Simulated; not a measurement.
Single-point calculation of Zr

System: Zr (slab, 4 atoms in the cell).
Method: DFT, LDA, all-electron PAW with datasets made for the crystal, scalar-relativistic, no spin polarisation.

It belongs to a series of runs on one base structure; here: crystal datasets. Figures and captions count atoms from 1; the log counts them from 0 in places.

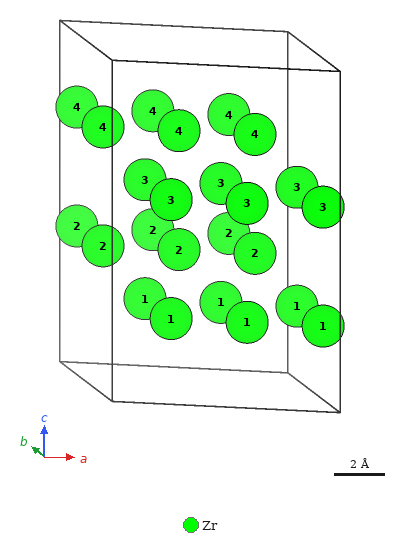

*The structure (spheres-only view of the 3 × 2 repeat of the cell, with the vacuum cut short, seen slightly off an axis; atoms are numbered from 1 in the order of the input).*

### The input
```yaml
crystal:
  lattice:
    - [3.1435815864, 0.0, 0.0]
    - [-1.5717907932, 2.7224215127, 0.0]
    - [0.0, 0.0, 23.64]
  atoms:
    - { symbol: Zr, position: [0.8333333333, 0.1666666667, 0.3425202861] }
    - { symbol: Zr, position: [0.1666666667, 0.8333333333, 0.4444942213] }
    - { symbol: Zr, position: [0.8333333333, 0.1666666667, 0.5555057847] }
    - { symbol: Zr, position: [0.1666666667, 0.8333333333, 0.6574797078] }
kpoints:
  mp_grid: { grid: [15, 15, 1] }
scf:
  occupations: { method: fermi_dirac, width: 0.1 }
hamiltonian:
  xc: lda
  pseudopotentials: { kind: all_electron, datasets: crystal }
output:
  forces: true
  stress: true
  eigenvalues: true
efield:
  axis: 3
  amplitude: 0
  dipole_correction: true
```

Run on 1 thread of Intel Xeon (Granite Rapids), 64 GiB of memory available, shared host.

Run as:
```bash
dft run input.yaml --threads 1 --pin off --max-ram 3584MiB --backend cpu --events-out ev --progress --plain --runs-dir out
```

### The program's output
```
hamiltonian.pseudopotentials.datasets: crystal makes datasets for this crystal and solves the spheres of its atoms anew in each pass: cutoff 240.0 eV, the density's 960.0 eV; recipe 3b6af05d3484.33, for an error of 0.50 meV an atom under PBE, 2.0 meV for the cell; an energy difference from a run of another recipe may be off by several times the error for the cell, under r2SCAN by more, where some 0.1 meV an atom stays at smaller errors; Zr in spheres of 1.376 Å, 12 of its electrons in bands
band count auto-derived: 41 (N_el = 48.0; filled up to band 24; 29 by the electrons, moments and atoms)
Engine: dft, x86_64-unknown-linux-gnu
Pseudopotentials: kind: all_electron
Pseudopotential: Zr, paw, valence charge 12, recommended cutoff 240 eV (normal), crystal/all_electron/lda/scalar/gaussian/Zr, Koelling and Harmon's equation, gaussian nucleus
Functional definition: SPW92
  exchange = slater_x
  correlation = pw_c
Crystal: 4 atoms, lattice volume = 202.315 Å³
Basis set: ecut = 240 eV, 1643 PW (Γ)
Bands: 41, of which v1, the nominal top of the filled ones, is band 24 counted from 1 (23 counted from 0)
Symmetry: 6 space group operations
k-points: 27 of 225 (time reversal used)
Non-local potential: Zr, projectors of the file, l = 0: 2, l = 1: 2, l = 2: 2
PAW form: soft (Blöchl's): semilocal exchange-correlation on the pseudo side does not see the compensation charge
PAW one-centre angular grid: Zr, 590 points (default); XC on its mesh's 1891 points in the sphere
Initial density: superposition of atomic densities (neutral atoms: chi_scale 0, normalization atom)
Initial wavefunctions: pseudopotential atomic-orbital guess
Functional: x = slater, c = lda
iter 1 solved again at ethr=1.00e-1 eV; its pass at ethr=1.00e-1 eV (dr2=4.97e1 eV) is discarded
SCF iter   1: F=—  HF=-391284.902468 eV  |F-HF|=—  |Δ(HF+E_count)|=         —  Δρ=3.71e-2  dr2=5.04e1  ethr=1.00e-1  p=0.000 e·Å  D=1.44e-13 V/Å  ΔV_dip=-0.00 eV  dr2_dipole=7.10e-11  V_vac-E_F(+/−)=8.02/8.02 eV  ⟨swp⟩=2.0  Hψ=5677  notcnv=0
efield: sawtooth ramp at fractional position 0.9500 (placed from the atoms, in the widest stretch of the axis that holds none; the zero of the levels goes with the place), width 0.1000; the density the first Hamiltonian is built on has a dipole p = 0.000 e·Å; the dipole correction subtracts the counter field D = 1.44e-13 V/Å, which shifts the + side's vacuum level by -0.00 eV against the − side's; the planar-averaged density in the ramp window peaks in size at 1.1e-6 e/Å³
preconditioner: auto → LDOS  [metal: Δε(μ)=0.041 eV  Ē_g=5.541 eV  σ=0.100 eV  W_gap=0.10  n_scr=16 (ndim 8)  ℏωp=10.4 eV  f_vac=0.484  D(μ)=4.58/eV (n_scr^D=14)  β→1.0]
SCF iter   2: F=—  HF=-391283.339212 eV  |F-HF|=—  |Δ(HF+E_count)|=    1.56e0  Δρ=3.08e-2  dr2=4.12e1  ethr=1.00e-1  p=-0.000 e·Å  D=-5.06e-5 V/Å  ΔV_dip=0.00 eV  dr2_dipole=2.19e-7  V_vac-E_F(+/−)=2.35/2.35 eV  ⟨swp⟩=5.4  Hψ=2625  notcnv=0  defer=2
iter 3 solved again at ethr=2.78e-3 eV; its pass at ethr=8.57e-2 eV (dr2=1.33e0 eV) is discarded
SCF iter   3: F=—  HF=-391281.690610 eV  |F-HF|=—  |Δ(HF+E_count)|=    1.65e0  Δρ=6.58e-3  dr2=1.40e0  ethr=2.78e-3  p=-0.000 e·Å  D=-1.56e-5 V/Å  ΔV_dip=0.00 eV  dr2_dipole=2.92e-11  V_vac-E_F(+/−)=5.22/5.22 eV  ⟨swp⟩=5.5  Hψ=5226  notcnv=0  defer=27
SCF iter   4: F=—  HF=-391281.601989 eV  |F-HF|=—  |Δ(HF+E_count)|=   8.86e-2  Δρ=1.82e-3  dr2=1.55e-2  ethr=2.78e-3  p=-0.000 e·Å  D=-1.50e-5 V/Å  ΔV_dip=0.00 eV  dr2_dipole=5.99e-9  V_vac-E_F(+/−)=4.60/4.60 eV  ⟨swp⟩=3.9  Hψ=2292  notcnv=0  defer=26
SCF iter   5: F=—  HF=-391281.604173 eV  |F-HF|=—  |Δ(HF+E_count)|=   2.18e-3  Δρ=5.82e-4  dr2=1.46e-3  ethr=3.23e-5  p=-0.000 e·Å  D=-3.06e-6 V/Å  ΔV_dip=0.00 eV  dr2_dipole=2.60e-10  V_vac-E_F(+/−)=4.50/4.50 eV  ⟨swp⟩=3.6  Hψ=2166  notcnv=0  defer=2
SCF iter   6: F=—  HF=-391281.603949 eV  |F-HF|=—  |Δ(HF+E_count)|=   2.24e-4  Δρ=2.35e-4  dr2=2.84e-4  ethr=3.04e-6  p=-0.000 e·Å  D=-7.22e-7 V/Å  ΔV_dip=0.00 eV  dr2_dipole=4.19e-12  V_vac-E_F(+/−)=4.47/4.47 eV  ⟨swp⟩=3.0  Hψ=2533  notcnv=0
SCF iter   7: F=—  HF=-391281.603933 eV  |F-HF|=—  |Δ(HF+E_count)|=   1.65e-5  Δρ=7.15e-5  dr2=6.38e-5  ethr=5.92e-7  p=-0.000 e·Å  D=-7.66e-7 V/Å  ΔV_dip=0.00 eV  dr2_dipole=6.08e-11  V_vac-E_F(+/−)=4.46/4.46 eV  ⟨swp⟩=3.0  Hψ=1975  notcnv=0
SCF iter   8: F=—  HF=-391281.603931 eV  |F-HF|=—  |Δ(HF+E_count)|=   1.99e-6  Δρ=2.47e-5  dr2=7.01e-6  ethr=1.33e-7  p=-0.000 e·Å  D=-3.99e-7 V/Å  ΔV_dip=0.00 eV  dr2_dipole=4.71e-12  V_vac-E_F(+/−)=4.45/4.45 eV  ⟨swp⟩=2.0  Hψ=1856  notcnv=0
SCF iter   9: F=—  HF=-391281.603931 eV  |F-HF|=—  |Δ(HF+E_count)|=   2.86e-8  Δρ=6.25e-6  dr2=3.32e-7  ethr=1.46e-8  p=-0.000 e·Å  D=-1.32e-7 V/Å  ΔV_dip=0.00 eV  dr2_dipole=1.56e-13  V_vac-E_F(+/−)=4.45/4.45 eV  ⟨swp⟩=2.3  Hψ=1865  notcnv=0
SCF iter  10: F=-391281.603931 eV  HF=-391281.603931 eV  |F-HF|=6.00e-9  |Δ(HF+E_count)|=   2.93e-8  Δρ=1.64e-6  dr2=4.18e-8  ethr=6.93e-10  p=-0.000 e·Å  D=-2.17e-8 V/Å  ΔV_dip=0.00 eV  dr2_dipole=4.08e-13  V_vac-E_F(+/−)=4.45/4.45 eV  ⟨swp⟩=3.1  Hψ=1993  notcnv=0
SCF 1 converged in 10 iterations: F = -391281.603927 eV  dr2 = 4.18e-8
  Residual-converged pass: ⟨swp⟩=3.6  Hψ=2430  notcnv=0  max |occ|·‖R‖ = 6.6e-6 eV (tolerance 6.7e-6 eV)  dr2=4.23e-8  dr2_onsite=1.15e-9  max |Δocc| = 2.2e-9
  greatest PAW one-centre occupation: 0.997 electrons in one spin orbital (limit 2), on the Zr atom at site 3 (counted from 0), in its partial waves of l = 0
```

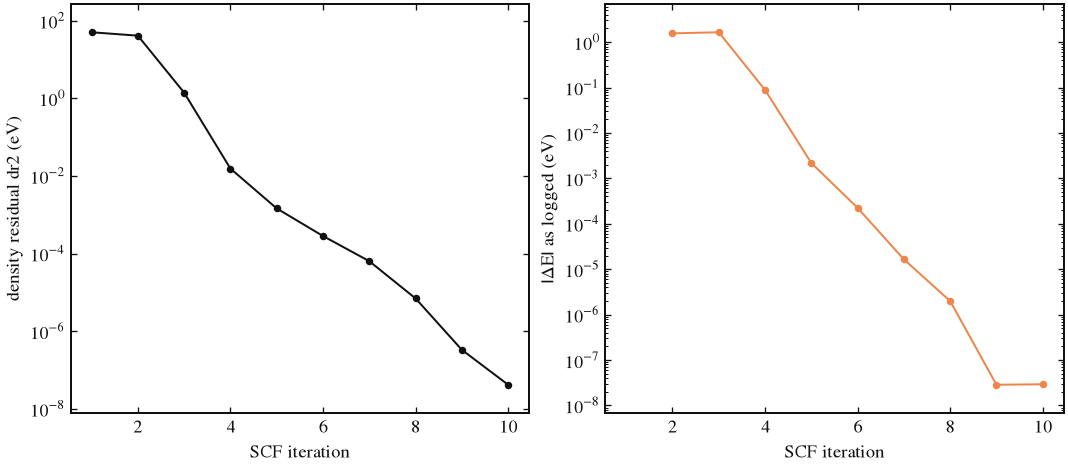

*Convergence of the self-consistent field: density residual dr2 and size of the energy change against the SCF iteration.*

The residual falls at every step.

```
SCF converged after 10 iterations
Free energy (F): -391281.603927 eV
Harris-Foulkes:  -391281.603927 eV  (|F-HF|=6.00e-9)
Internal energy: -391281.406036 eV  (E = F + TS)
E sigma→0 (E₀):  -391281.504982 eV
Entropy (-TS):   -0.197890 eV (-49.473 meV/atom)
Past the cutoff: the bands carry plane waves up to 1.75 times it, of which those up to 1.5 times it add -0.000367 eV an atom, each by itself; the spheres take 0.000252 eV an atom off the energy for waves past 1.75 times it
By the cutoff:   a pressure is off by up to 0.005 GPa (1.2 times the spheres' own share and the shells' term, over an atom's volume, and 0.004 GPa: a bound that held against runs at twice the plane waves)
Past the cutoffs: a stress includes 0.0005 GPa for waves and charges beyond them, in addition to the slope of what the spheres take
In the spheres:  the bands' charges fall short by 2.3e-6 e at most (sound up to 1e-3)
Fermi energy:    4.780222 eV
Dipole field:    D = -0.000001 V/Å  (p = -0.000001 e·Å, saw-weighted, corrected)
Work function:   Φ+ = 4.4477 eV   Φ− = 4.4478 eV
Levels:          The Fermi level and band energies are counted from a zero that moves with the ramp; work functions are not
--- Per-component energies (eV) ---
  E_band       = -821.746383
  E_kinetic    = 733.665161
  E_local      = -34616.286612  (includes V_loc(G=0)·N_el)
  E_nonlocal   = 252.734717
  E_hartree    = 17082.295109
  E_xc         = -331.102264
  E_vxc        = -432.587202  (∫ρ·V_xc dr)
  E_paw        = -393474.323456  (= ΣΔE_a)
  E_vpaw       = -7561.529562  (= ΣTr[D̂ρ^β])
  E_efield     = 0.000000  (sawtooth field / dipole correction)
  E_vefield    = 0.000000  (∫n·V_field dr)
  E_ewald      = 12433.900081
  E_smearing   = -0.197890  (= −TS)
  E_closure    = 6637.711228  (closes the sum)
  Σ components = -391281.603927   (vs F -391281.603927, Δ=0.00e0)
  The terms above E_closure are by the made datasets' own strengths, without shells solved beside the bands.
--- Forces (eV/Å), atoms counted from 1 ---
  atom   1  Zr    -0.00000000     0.00000000     0.00362664
  atom   2  Zr     0.00000000    -0.00000000    -0.00721792
  atom   3  Zr    -0.00000000     0.00000000     0.00721679
  atom   4  Zr     0.00000000    -0.00000000    -0.00362498
  max |Σ_I F_I| component: 5.31e-7 eV/Å
--- Stress (GPa, compression-positive) ---
       -0.935793      -0.000000      -0.000000
       -0.000000      -0.935793      -0.000000
       -0.000000      -0.000000      -0.006337
  P = ⅓ Tr σ = -0.6260 GPa (-6.260 kbar)
--- Band table (eV; the first three rows and the last of 27) ---
  k-point 0: bands = ["-43.9195", "-43.9169", "-43.5766", "-43.5027", "-22.4286", "-22.2814", "-21.6574", "-21.5119", "-21.5119", "-21.5099", "-21.5099", "-21.2808", "-21.2077", "-21.2077", "-21.1471", "-21.1471", "-0.5312", "0.3441", "1.2346", "1.5769", "4.4422", "4.7714", "5.3997", "5.5346", "5.5346", "5.6086", "5.6086", "5.6695", "5.7668", "5.7668", "6.1526", "6.1526", "6.2600", "7.5896", "7.5896", "8.3540", "8.3540"]
  k-point 1: bands = ["-43.9139", "-43.9113", "-43.5713", "-43.4987", "-22.4152", "-22.2745", "-21.6781", "-21.5593", "-21.5323", "-21.5221", "-21.5198", "-21.2838", "-21.2387", "-21.2173", "-21.1825", "-21.1539", "-0.3960", "0.4768", "1.3702", "1.7107", "4.3713", "4.7702", "5.1859", "5.3232", "5.5533", "5.5896", "5.6386", "5.7272", "5.8165", "5.8670", "6.0816", "6.1564", "6.2541", "7.4557", "7.5072", "8.2900", "8.3057"]
  k-point 2: bands = ["-43.8978", "-43.8956", "-43.5561", "-43.4875", "-22.3771", "-22.2566", "-21.7571", "-21.6836", "-21.5803", "-21.5508", "-21.5477", "-21.3569", "-21.2752", "-21.2674", "-21.2440", "-21.1736", "-0.0122", "0.8466", "1.7437", "2.0772", "4.1485", "4.6116", "4.7647", "5.0155", "5.2726", "5.3834", "5.7480", "5.9207", "5.9209", "6.0478", "6.1429", "6.1599", "6.5301", "7.2275", "7.3678", "8.2134", "8.2199"]
  k-point 26: bands = ["-43.7696", "-43.7696", "-43.4172", "-43.4172", "-22.2279", "-22.2279", "-22.1808", "-22.1622", "-22.1296", "-22.1296", "-21.8299", "-21.6963", "-21.6815", "-21.6815", "-21.4188", "-21.4188", "2.7282", "3.1981", "3.3688", "3.3688", "3.7318", "3.9694", "3.9694", "4.9131", "4.9131", "4.9200", "4.9974", "5.0697", "5.0697", "6.6942", "7.5273", "8.4887", "8.4887", "8.8087", "9.6305", "9.6305", "11.6850"]
```

### Results in brief

| quantity | value |
| --- | --- |
| outcome | converged |
| electrons in bands (core shells apart) | 48 |
| free energy | −391281.6039 eV |
| Fermi energy | 4.780 eV |
| largest force (length of the vector) | 0.007 eV/Å |
| wall time | 20 s |
| peak memory | 0.72 GiB |
